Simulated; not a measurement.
# KTiBe2F6 (element-swapped structure): how the settings move a single-point run

Aim: see which settings change the result for KTiBe2F6 (element-swapped structure), by how much, and at what cost.

Program: an electronic-structure code. Level of theory: reference: DFT PBE, plane waves, PAW, scalar-relativistic, no spin polarisation. These are calculated values, not measurements.

### 1 The system as given

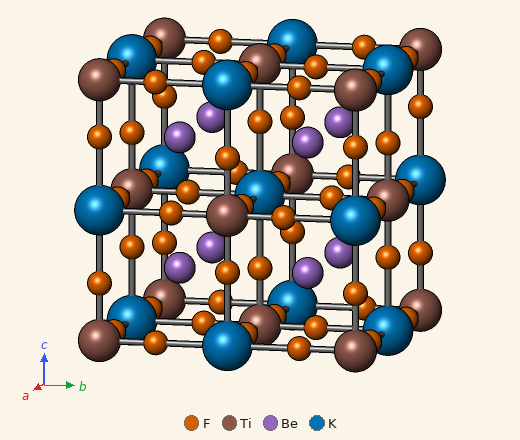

The starting structure, seen slightly off an axis (fluorine orange, titanium brown, beryllium purple, potassium blue). Atoms on the faces are drawn again on the opposite ones. The cell drawn here is the conventional one.

Coordinates:

```cif
data_structure
_symmetry_space_group_name_H-M 'Fm-3m'
_symmetry_Int_Tables_number 225
_cell_length_a 7.7875
_cell_length_b 7.7875
_cell_length_c 7.7875
_cell_angle_alpha 90.000
_cell_angle_beta 90.000
_cell_angle_gamma 90.000
_cell_volume 472.28
loop_
_atom_site_label
_atom_site_type_symbol
_atom_site_symmetry_multiplicity
_atom_site_Wyckoff_symbol
_atom_site_fract_x
_atom_site_fract_y
_atom_site_fract_z
_atom_site_occupancy
F1 F 24 e 0.21930 0.00000 0.00000 1
Ti1 Ti 4 a 0.00000 0.00000 0.00000 1
Be1 Be 8 c 0.25000 0.75000 0.75000 1
K1 K 4 b 0.50000 0.00000 0.00000 1
```

### 2 Baseline

input.yaml reads:

```yaml
crystal:
  lattice:
    - [0.0, 3.893765, 3.893765]
    - [3.893765, 0.0, 3.893765]
    - [3.893765, 3.893765, 0.0]
  atoms:
    - { symbol: F, position: [0.7807, 0.2193, 0.2193] }
    - { symbol: F, position: [0.2193, 0.7807, 0.2193] }
    - { symbol: F, position: [0.2193, 0.7807, 0.7807] }
    - { symbol: F, position: [0.7807, 0.2193, 0.7807] }
    - { symbol: F, position: [0.2193, 0.2193, 0.7807] }
    - { symbol: F, position: [0.7807, 0.7807, 0.2193] }
    - { symbol: Ti, position: [0.0, 0.0, 0.0] }
    - { symbol: Be, position: [0.25, 0.25, 0.25] }
    - { symbol: Be, position: [0.75, 0.75, 0.75] }
    - { symbol: K, position: [0.5, 0.5, 0.5] }
  symmetry: { tolerance: 0.0003 }
kpoints:
  mp_grid: { grid: [4, 4, 4], shift: [0, 0, 0] }
magnetization:
  spin_polarized: false
scf:
  occupations: { method: fermi_dirac, width: 0.0111 }
hamiltonian:
  pseudopotentials: { kind: paw }
  xc: pbe
basis:
  ecutwfc: 420
output:
  forces: true
  stress: true
  eigenvalues: true
```

Command:

```bash
> dft run input.yaml --threads 1 --pin off --max-ram 2560MiB --backend cpu --events-out ev --progress --plain --runs-dir out
```

What it wrote, cut to the lines that bear on the results:

```text
Warning: RAYON_NUM_THREADS=1 ignored (pool sized by the plan → 1); use --threads N
[...]
Pseudopotentials: kind: paw
Pseudopotential: F, paw, valence charge 7, recommended cutoff 420 eV (normal), F.paw
Pseudopotential: Ti, paw, valence charge 12, recommended cutoff 420 eV (normal), Ti.paw
Pseudopotential: Be, paw, valence charge 2, recommended cutoff 420 eV (normal), Be.paw
Pseudopotential: K, paw, valence charge 9, recommended cutoff 420 eV (normal), K.paw
Functional definition: PBE
[...]
Crystal: 10 atoms, lattice volume = 118.070 Å³
Basis set: ecut = 420 eV, 2277 PW (Γ), exchange–correlation on 80×80×80 points (8 copies of the dense FFT grid, shifted against one another)
Bands: 44, of which v1, the nominal top of the filled ones, is band 34 counted from 1 (33 counted from 0)
Symmetry: 48 space group operations
Space group: Fm-3m (ITA 225), of the structure as read, at distance tolerance 1.5e-3 Å
k-points: 8 of 64
[...]
SCF iter   1: F=—  HF=-9069.399956 eV  |F-HF|=—  |Δ(HF+E_count)|=         —  Δρ=7.16e-3  dr2=1.14e-1  ethr=1.77e-3  ⟨swp⟩=7.0  Hψ=1543  notcnv=0
[...]
SCF iter   7: F=-9069.377627 eV  HF=-9069.377628 eV  |F-HF|=1.06e-8  |Δ(HF+E_count)|=   3.22e-7  Δρ=6.56e-6  dr2=9.42e-8  ethr=1.49e-10  ⟨swp⟩=9.5  Hψ=1457  notcnv=0
[...]
SCF converged after 7 iterations
Free energy (F): -9069.377627 eV
[...]
E sigma→0 (E₀):  -9069.373162 eV
Entropy (-TS):   -0.008932 eV (-0.893 meV/atom)
Fermi energy:    6.870269 eV
[...]
--- Forces (eV/Å), atoms counted from 1 ---
  atom   1  F      4.40561168    -0.00000000     0.00000000
  atom   2  F     -0.00000000     4.40561168     0.00000000
  atom   3  F     -4.40561168     0.00000000    -0.00000000
  atom   4  F     -0.00000000    -4.40561168     0.00000000
  atom   5  F     -0.00000000     0.00000000     4.40561168
  atom   6  F      0.00000000    -0.00000000    -4.40561168
  atom   7  Ti    -0.00000000    -0.00000000    -0.00000000
  atom   8  Be    -0.00000000     0.00000000     0.00000000
[...]
--- Stress (GPa, compression-positive) ---
       48.589013       0.000000      -0.000000
       -0.000000      48.589013       0.000000
       -0.000000       0.000000      48.589013
  P = ⅓ Tr σ = 48.5890 GPa (485.890 kbar)
--- Band table (eV; the first three rows and the last of 8) ---
[...]
```

It took 2.4 s on 1 thread of Arm Neoverse V2, shared host; peak memory 0.39 GiB.

### 3 Variant: mixing.algorithm broyden, mixing.beta 0.3, mixing.ndim 16, preconditioner ldos, n_extra_bands 2

input.yaml: that of step 2 with these lines changed.

```diff
@@ -23,2 +23,4 @@
   occupations: { method: fermi_dirac, width: 0.0111 }
+  mixing: { algorithm: broyden, beta: 0.3, ndim: 16, preconditioner: ldos }
+  n_extra_bands: 2
 hamiltonian:
```

Command:

```bash
> dft run input.yaml --threads 1 --pin off --max-ram 2560MiB --backend cpu --events-out ev --progress --plain --runs-dir out
```

What it wrote, cut to the lines that bear on the results:

```text
Warning: RAYON_NUM_THREADS=1 ignored (pool sized by the plan → 1); use --threads N
scf.n_extra_bands = 2 over 34 filled bands (N_el = 67.0): the run solves 36 bands
[...]
[... 6 set-up lines as earlier in the session ...]
[...]
Crystal: 10 atoms, lattice volume = 118.070 Å³
Basis set: ecut = 420 eV, 2277 PW (Γ), exchange–correlation on 80×80×80 points (8 copies of the dense FFT grid, shifted against one another)
Bands: 36, of which v1, the nominal top of the filled ones, is band 34 counted from 1 (33 counted from 0)
[... 1 set-up line as earlier in the session ...]
[...]
Free energy (F): -9069.377628 eV
[...]
E sigma→0 (E₀):  -9069.373162 eV
Entropy (-TS):   -0.008932 eV (-0.893 meV/atom)
Fermi energy:    6.870358 eV
[...]
--- Forces (eV/Å), atoms counted from 1 ---
  atom   1  F      4.40555982    -0.00000000     0.00000000
  atom   2  F      0.00000000     4.40555982     0.00000000
  atom   3  F     -4.40555982     0.00000000    -0.00000000
  atom   4  F     -0.00000000    -4.40555982     0.00000000
  atom   5  F      0.00000000     0.00000000     4.40555982
  atom   6  F     -0.00000000    -0.00000000    -4.40555982
  atom   7  Ti    -0.00000000    -0.00000000     0.00000000
  atom   8  Be     0.00000000    -0.00000000     0.00000000
[...]
--- Stress (GPa, compression-positive) ---
       48.589016       0.000000       0.000000
        0.000000      48.589016       0.000000
        0.000000      -0.000000      48.589016
  P = ⅓ Tr σ = 48.5890 GPa (485.890 kbar)
--- Band table (eV; the first three rows and the last of 8) ---
[...]
```

Wall time 3.6 s (1 thread of Arm Neoverse V2, shared host); peak memory 0.39 GiB.

The changed mixing and band count doesn't alter the result here (within 0.5 meV/atom). Cost: 16 SCF cycles against 7, 3.6 s against 2.4 s.

### 4 Changing settings: spin_polarized true, eigensolver.kind davidson, basis.precision f64, ecutrho_ratio 6

input.yaml: that of step 2 with these lines changed.

```diff
@@ -20,5 +20,6 @@
 magnetization:
-  spin_polarized: false
+  spin_polarized: true
 scf:
   occupations: { method: fermi_dirac, width: 0.0111 }
+  eigensolver: { kind: davidson }
 hamiltonian:
@@ -28,2 +29,4 @@
   ecutwfc: 420
+  precision: f64
+  ecutrho_ratio: 6
 output:
@@ -32 +35,5 @@
   eigenvalues: true
+  write_density: true
+  write_potential: true
+  elf: true
+  volumetric_format: npy
```

Command:

```bash
> dft run input.yaml --threads 1 --pin off --max-ram 2560MiB --backend cpu --events-out ev --progress --plain --runs-dir out
```

What it wrote:

```text
Warning: RAYON_NUM_THREADS=1 ignored (pool sized by the plan → 1); use --threads N
band count auto-derived: 45 (N_el = 67.0; filled up to band 34; 44 by the electrons, moments and atoms)
Engine: dft, aarch64-unknown-linux-gnu
[... 6 set-up lines as earlier in the session ...]
  parameter kappa = 0.804
  parameter beta = 0.06672455060314922
  exchange = pbe_x(kappa = kappa, mu = beta*pi^2/3)
  correlation = pbe_c(beta = beta)
Crystal: 10 atoms, lattice volume = 118.070 Å³
Basis set: ecut = 420 eV, 2277 PW (Γ), exchange–correlation on 96×96×96 points (8 copies of the dense FFT grid, shifted against one another)
Bands: 45, of which v1, the nominal top of the filled ones, is band 34 counted from 1 (33 counted from 0)
[... 2 set-up lines as earlier in the session ...]
k-points: 8 of 64
Non-local potential: F, projectors of the file, l = 0: 2, l = 1: 2, l = 2: 1
Non-local potential: Ti, projectors of the file, l = 0: 3, l = 1: 2, l = 2: 3, l = 3: 1
Non-local potential: Be, projectors of the file, l = 0: 2, l = 1: 2, l = 2: 1
Non-local potential: K, projectors of the file, l = 0: 3, l = 1: 2, l = 2: 2
PAW form: soft (Blöchl's): semilocal exchange-correlation on the pseudo side does not see the compensation charge
PAW one-centre angular grid: F, 110 points (default); XC on 64 Gauss nodes
PAW one-centre angular grid: Ti, 590 points (default); XC on 64 Gauss nodes
PAW one-centre angular grid: Be, 110 points (default); XC on 64 Gauss nodes
PAW one-centre angular grid: K, 110 points (default); XC on 64 Gauss nodes
Initial density: superposition of atomic densities (chi_scale 0.1, normalization cell, long waves kept (reshape's long-wave potential 0.01 eV rms))
Initial wavefunctions: pseudopotential atomic-orbital guess
Functional: x = pbe(κ = 0.804, μ = 0.2195149727645171), c = pbe(β = 0.06672455060314922)
SCF iter   1: F=—  HF=-9077.272559 eV  |F-HF|=—  |Δ(HF+E_count)|=         —  Δρ=9.73e-2 (↑9.73e-2 ↓9.73e-2)  dr2=6.82e1  dr2_m=0.00e0  M=0.000 μB ∫|m|=0.000 μB  β_m=0.30  ethr=1.00e-1  ⟨swp⟩=7.5  Hψ=1172  notcnv=0
preconditioner: auto → Resta (q_TF=auto, 2.482 Å⁻¹)  ε∞=4.4  [insulator: Δε(μ)=0.038 eV  Ē_g=13.986 eV  σ=0.011 eV  W_gap=0.65  n_scr=26 (ndim 8)  ℏωp=25.8 eV  f_vac=0.000  D(μ)=13.13/eV (n_scr^D=168)  ε∞_Penn≈4.4]
spin=Collinear: Resta preconditioning applied to the charge; magnetization (m = ρ↑ − ρ↓) channel mixes plain (no charge-response kernel on spin).
SCF iter   2: F=—  HF=-9071.791035 eV  |F-HF|=—  |Δ(HF+E_count)|=    5.48e0  Δρ=3.25e-2 (↑3.25e-2 ↓3.25e-2)  dr2=7.16e0  dr2_m=0.00e0  M=0.000 μB ∫|m|=0.000 μB  β_m=0.28  ethr=1.00e-1  ⟨swp⟩=4.1  Hψ=778  notcnv=0  defer=11
preconditioner: auto → Kerker (q_TF=auto, 2.482 Å⁻¹)  [metal: Δε(μ)=0.002 eV  Ē_g=15.307 eV  σ=0.011 eV  W_gap=0.05  n_scr=26 (ndim 8)  ℏωp=25.8 eV  f_vac=0.000  D(μ)=26.64/eV (n_scr^D=530)]
spin=Collinear: Kerker preconditioning applied to the charge; magnetization (m = ρ↑ − ρ↓) channel mixes plain (no charge-response kernel on spin).
SCF iter   3: F=—  HF=-9070.893221 eV  |F-HF|=—  |Δ(HF+E_count)|=   8.98e-1  Δρ=2.23e-2 (↑2.23e-2 ↓2.23e-2)  dr2=4.12e0  dr2_m=0.00e0  M=0.000 μB ∫|m|=0.000 μB  β_m=0.64  ethr=1.07e-2  ⟨swp⟩=5.9  Hψ=857  notcnv=0  defer=3
SCF iter   4: F=—  HF=-9069.883874 eV  |F-HF|=—  |Δ(HF+E_count)|=    1.01e0  Δρ=1.69e-2 (↑1.69e-2 ↓1.69e-2)  dr2=1.84e0  dr2_m=0.00e0  M=0.000 μB ∫|m|=0.000 μB  β_m=0.68  ethr=6.15e-3  ⟨swp⟩=5.4  Hψ=1007  notcnv=0  defer=4
SCF iter   5: F=—  HF=-9067.554517 eV  |F-HF|=—  |Δ(HF+E_count)|=    2.33e0  Δρ=5.33e-2 (↑5.33e-2 ↓2.28e-2)  dr2=7.04e0  dr2_m=8.64e-1  M=2.969 μB ∫|m|=2.969 μB  ethr=2.74e-3  ⟨swp⟩=2.1  Hψ=721  notcnv=0
Mixer restart at iter 5: flushing history
SCF iter   6: F=—  HF=-9069.358580 eV  |F-HF|=—  |Δ(HF+E_count)|=         —  Δρ=2.90e-2 (↑1.43e-2 ↓2.90e-2)  dr2=8.45e-1  dr2_m=4.37e-1  M=1.094 μB ∫|m|=1.166 μB  β_m=0.68  ethr=2.74e-3  ⟨swp⟩=3.1  Hψ=1594  notcnv=0
SCF iter   7: F=—  HF=-9069.521905 eV  |F-HF|=—  |Δ(HF+E_count)|=   1.63e-1  Δρ=1.45e-2 (↑1.45e-2 ↓8.31e-3)  dr2=2.17e-1  dr2_m=1.10e-1  M=1.000 μB ∫|m|=1.016 μB  β_m=0.75  ethr=1.26e-3  ⟨swp⟩=4.4  Hψ=1773  notcnv=0  defer=2
SCF iter   8: F=—  HF=-9069.537217 eV  |F-HF|=—  |Δ(HF+E_count)|=   1.53e-2  Δρ=6.07e-3 (↑3.69e-3 ↓6.07e-3)  dr2=8.08e-2  dr2_m=9.82e-3  M=1.000 μB ∫|m|=1.007 μB  β_m=0.78  ethr=3.24e-4  ⟨swp⟩=4.8  Hψ=1946  notcnv=0
SCF iter   9: F=—  HF=-9069.523841 eV  |F-HF|=—  |Δ(HF+E_count)|=   1.34e-2  Δρ=1.80e-3 (↑1.80e-3 ↓1.28e-3)  dr2=1.85e-2  dr2_m=1.87e-4  M=1.000 μB ∫|m|=1.005 μB  β_m=0.79  ethr=1.21e-4  ⟨swp⟩=3.2  Hψ=1742  notcnv=0
SCF iter  10: F=—  HF=-9069.519820 eV  |F-HF|=—  |Δ(HF+E_count)|=   4.02e-3  Δρ=7.69e-4 (↑6.67e-4 ↓7.69e-4)  dr2=6.52e-3  dr2_m=5.51e-5  M=1.000 μB ∫|m|=1.004 μB  β_m=0.90  ethr=2.76e-5  ⟨swp⟩=3.8  Hψ=1593  notcnv=0
iter 11 solved again at ethr=1.67e-7 eV; its pass at ethr=9.73e-6 eV (dr2=1.12e-4 eV) is discarded
SCF iter  11: F=—  HF=-9069.517843 eV  |F-HF|=—  |Δ(HF+E_count)|=   1.98e-3  Δρ=1.86e-4 (↑1.82e-4 ↓1.86e-4)  dr2=1.15e-4  dr2_m=1.99e-5  M=1.000 μB ∫|m|=1.005 μB  β_m=0.94  ethr=1.67e-7  ⟨swp⟩=3.2  Hψ=3404  notcnv=0
SCF iter  12: F=—  HF=-9069.517842 eV  |F-HF|=—  |Δ(HF+E_count)|=   1.80e-6  Δρ=4.21e-5 (↑4.21e-5 ↓3.89e-5)  dr2=4.38e-6  dr2_m=1.06e-6  M=1.000 μB ∫|m|=1.005 μB  β_m=0.97  ethr=1.67e-7  ⟨swp⟩=3.0  Hψ=1448  notcnv=0
SCF iter  13: F=—  HF=-9069.517814 eV  |F-HF|=—  |Δ(HF+E_count)|=   2.72e-5  Δρ=1.01e-5 (↑7.81e-6 ↓1.01e-5)  dr2=2.44e-7  dr2_m=1.10e-8  M=1.000 μB ∫|m|=1.005 μB  β_m=0.99  ethr=6.54e-9  ⟨swp⟩=4.0  Hψ=1796  notcnv=0
SCF iter  14: F=—  HF=-9069.517815 eV  |F-HF|=—  |Δ(HF+E_count)|=   2.46e-7  Δρ=2.94e-6 (↑2.93e-6 ↓2.94e-6)  dr2=3.36e-8  dr2_m=9.45e-10  M=1.000 μB ∫|m|=1.005 μB  β_m=0.99  ethr=3.64e-10  ⟨swp⟩=3.0  Hψ=1612  notcnv=0
SCF iter  15: F=-9069.517815 eV  HF=-9069.517815 eV  |F-HF|=1.18e-9  |Δ(HF+E_count)|=   8.85e-9  Δρ=7.50e-7 (↑7.50e-7 ↓5.74e-7)  dr2=2.70e-9  dr2_m=1.20e-10  M=1.000 μB ∫|m|=1.005 μB  ethr=5.01e-11  ⟨swp⟩=3.0  Hψ=1381  notcnv=0
SCF 1 converged in 15 iterations: F = -9069.517815 eV  dr2 = 2.70e-9
  Residual-converged pass: ⟨swp⟩=5.0  Hψ=2590  notcnv=0  max |occ|·‖R‖ = 9.5e-9 eV (tolerance 1.0e-8 eV)  dr2=2.83e-9  dr2_m=1.24e-10  dr2_onsite=1.24e-10  max |Δocc| = 3.1e-9
SCF converged after 15 iterations
Magnetization: 1.0000 μB (34.0000 up, 33.0000 down)
Absolute magnetization: 1.0046 μB (∫|ρ↑−ρ↓|, with the PAW one-centre terms)
Spin contamination: 0.0026 ħ² per cell (⟨S²⟩ above its minimum at these occupations)
Per-site moments (μB) at R_I (Å): [(0.015797358794459447, 0.7044696982124999), (0.015797358794459412, 0.7044696982124999), (0.01579735879445944, 0.7044696982125), (0.01579735879445935, 0.7044696982125), (0.015797358794459374, 0.7044696982124999), (0.015797358794459374, 0.7044696982125), (0.024261108137989144, 0.7044696982124999), (0.2937456249471203, 1.140013051274804), (0.2937456249471204, 1.140013051274804), (0.0015397267058690728, 0.9017083642875)]
Free energy (F): -9069.517815 eV
Harris-Foulkes:  -9069.517815 eV  (|F-HF|=1.18e-9)
Internal energy: -9069.516434 eV  (E = F + TS)
E sigma→0 (E₀):  -9069.517124 eV
Entropy (-TS):   -0.001381 eV (-0.138 meV/atom)
Fermi energy:    7.150146 eV
--- Per-component energies (eV) ---
  E_band       = -521.222883
  E_kinetic    = 1831.067799
  E_local      = -6550.246898  (includes V_loc(G=0)·N_el)
  E_nonlocal   = 473.969922
  E_hartree    = 2636.488601
  E_xc         = -753.742996
  E_vxc        = -946.568855  (∫ρ·V_xc dr)
  E_paw        = -3155.426072  (= ΣΔE_a)
  E_vpaw       = -602.425571  (= ΣTr[D̂ρ^β])
  E_aug_tail   = 0.002458  (compensation charges beyond the density's cutoff)
  E_ewald      = -3551.629247
  E_smearing   = -0.001381  (= −TS)
  E_closure    = 0.000000  (closes the sum)
  Σ components = -9069.517815   (vs F -9069.517815, Δ=0.00e0)
--- Forces (eV/Å), atoms counted from 1 ---
  atom   1  F      4.39060960    -0.00000000     0.00000000
  atom   2  F      0.00000000     4.39060960     0.00000000
  atom   3  F     -4.39060960     0.00000000     0.00000000
  atom   4  F     -0.00000000    -4.39060960    -0.00000000
  atom   5  F      0.00000000    -0.00000000     4.39060960
  atom   6  F      0.00000000     0.00000000    -4.39060960
  atom   7  Ti    -0.00000000     0.00000000     0.00000000
  atom   8  Be     0.00000000     0.00000000    -0.00000000
  atom   9  Be    -0.00000000    -0.00000000    -0.00000000
  atom  10  K      0.00000000     0.00000000     0.00000000
  max |Σ_I F_I| component: 8.72e-16 eV/Å
--- Stress (GPa, compression-positive) ---
       48.764634       0.000000       0.000000
       -0.000000      48.764634       0.000000
        0.000000       0.000000      48.764634
  P = ⅓ Tr σ = 48.7646 GPa (487.646 kbar)
--- Band table (eV; the first three rows and the last of 16) ---
  k-point 0 ↑: bands = ["-51.3520", "-28.3240", "-28.3240", "-28.3240", "-21.4585", "-18.1881", "-18.1683", "-18.1683", "-17.1808", "-17.1808", "-17.1808", "-5.1624", "-5.1624", "-5.1624", "-1.5804", "-1.5804", "-1.5804", "-1.2608", "-1.2608", "-0.4016", "0.4490", "0.4490", "0.4490", "1.1619", "1.1619", "1.1619", "2.0465", "2.0465", "2.0465", "2.1805", "2.1805", "2.1805", "4.5428", "6.1735", "8.5200", "8.5200", "8.5200", "10.5590", "10.5590", "10.5590", "11.2441", "11.2441", "11.2441", "13.1492", "13.1492"]
  k-point 1 ↑: bands = ["-51.3520", "-28.3255", "-28.3239", "-28.3239", "-21.4238", "-18.3591", "-18.2038", "-18.2038", "-17.1370", "-17.1370", "-17.0298", "-5.2951", "-5.2951", "-5.2694", "-1.4757", "-1.4067", "-1.4067", "-0.8206", "-0.8206", "-0.0679", "0.1651", "0.3876", "0.3876", "1.0145", "1.0145", "1.2218", "1.7791", "1.7919", "1.7919", "1.9705", "1.9705", "1.9774", "5.1885", "6.3501", "8.7376", "8.7588", "8.7588", "10.1469", "10.4201", "10.4201", "10.5900", "10.7744", "10.7744", "13.4122", "13.4122"]
  k-point 2 ↑: bands = ["-51.3520", "-28.3271", "-28.3238", "-28.3238", "-21.3877", "-18.5017", "-18.2366", "-18.2366", "-17.0959", "-17.0959", "-16.9087", "-5.4153", "-5.4153", "-5.3697", "-1.3156", "-1.1816", "-1.1816", "-0.2969", "-0.1452", "-0.1452", "0.1321", "0.1321", "0.7372", "0.8345", "0.8345", "1.0898", "1.2946", "1.3929", "1.3929", "1.8382", "1.8382", "1.8948", "5.9782", "6.4315", "9.0694", "9.0694", "9.1281", "9.5399", "9.8724", "10.2166", "10.2166", "10.3946", "10.3946", "13.6333", "13.6333"]
  k-point 7 ↓: bands = ["-51.3135", "-28.2879", "-28.2878", "-28.2878", "-21.4174", "-18.4263", "-18.1760", "-17.9849", "-17.1700", "-17.1700", "-16.9947", "-5.3886", "-5.1292", "-5.1292", "-1.3079", "-1.3079", "-1.2446", "-0.8882", "-0.8401", "0.1842", "0.1842", "0.2897", "0.3150", "0.9728", "0.9728", "1.0268", "1.2939", "1.5391", "1.8684", "1.8684", "2.1817", "2.1817", "7.2991", "7.2991", "9.3427", "9.3427", "9.3528", "9.3867", "9.5503", "10.7282", "10.7282", "11.1503", "11.5591", "13.3295", "13.4988"]
```

Run time: 9.2 s. Hardware: 1 thread of Arm Neoverse V2, shared host; peak memory 0.48 GiB.

Changing the spin polarisation, solver, arithmetic precision and numerical grids moves the energy by -14.0 meV/atom, and the absolute moment goes from 0.00 to 1.00 μB.

### 5 Changed: hubbard.sites [{species: Ti, l: d, u_eff: 5.0}], hubbard.double_counting fll

input.yaml: that of step 2 with these lines changed.

```diff
@@ -26,2 +26,3 @@
   xc: pbe
+  hubbard: { sites: [{ species: Ti, l: d, u_eff: 5.0 }], double_counting: fll }
 basis:
```

Command:

```bash
> dft run input.yaml --threads 1 --pin off --max-ram 2560MiB --backend cpu --events-out ev --progress --plain --runs-dir out
```

What it wrote, cut to the lines that bear on the results:

```text
Warning: RAYON_NUM_THREADS=1 ignored (pool sized by the plan → 1); use --threads N
F: projections on atomic orbitals take those of the free atom [He] 2s2 2p5, of charge +0.00 (hamiltonian.pseudopotentials.projection_atoms); the dataset's partial waves leave at most 1.6e-8 of an orbital's norm unspanned inside its sphere
Ti: projections on atomic orbitals take those of the free atom [Ne] 3s2 3p6 3d2 4s2, of charge +0.00 (hamiltonian.pseudopotentials.projection_atoms); the dataset's partial waves leave at most 4.1e-7 of an orbital's norm unspanned inside its sphere
Be: projections on atomic orbitals take those of the free atom [He] 2s2, of charge +0.00 (hamiltonian.pseudopotentials.projection_atoms); the dataset's partial waves leave at most 1.1e-9 of an orbital's norm unspanned inside its sphere
[...]
SCF converged after 11 iterations
Free energy (F): -9065.128143 eV
[...]
E sigma→0 (E₀):  -9065.123827 eV
Entropy (-TS):   -0.008632 eV (-0.863 meV/atom)
Fermi energy:    6.927218 eV
[...]
--- Forces (eV/Å), atoms counted from 1 ---
  atom   1  F      4.74389244    -0.00000000     0.00000000
  atom   2  F      0.00000000     4.74389244     0.00000000
  atom   3  F     -4.74389244     0.00000000    -0.00000000
  atom   4  F     -0.00000000    -4.74389244     0.00000000
  atom   5  F     -0.00000000    -0.00000000     4.74389244
  atom   6  F      0.00000000    -0.00000000    -4.74389244
  atom   7  Ti    -0.00000000    -0.00000000    -0.00000000
  atom   8  Be     0.00000000     0.00000000    -0.00000000
[...]
--- Stress (GPa, compression-positive) ---
       50.279859       0.000000       0.000000
       -0.000000      50.279859      -0.000000
        0.000000      -0.000000      50.279859
  P = ⅓ Tr σ = 50.2799 GPa (502.799 kbar)
--- Band table (eV; the first three rows and the last of 8) ---
[...]
Occupation matrices written to <dir>
```

Run time: 4.8 s. Hardware: 1 thread of Arm Neoverse V2, shared host; peak memory 0.41 GiB.

Changing the Hubbard U moves the energy by +424.9 meV/atom, and the pressure goes from 48.6 to 50.3 GPa and the largest force goes from 4.41 to 4.74 eV/Å. The U term adds an energy of its own, so the shift says nothing about which run is better. Cost: 11 SCF cycles against 7, 4.8 s against 2.4 s.

[end of part 1 of 2]
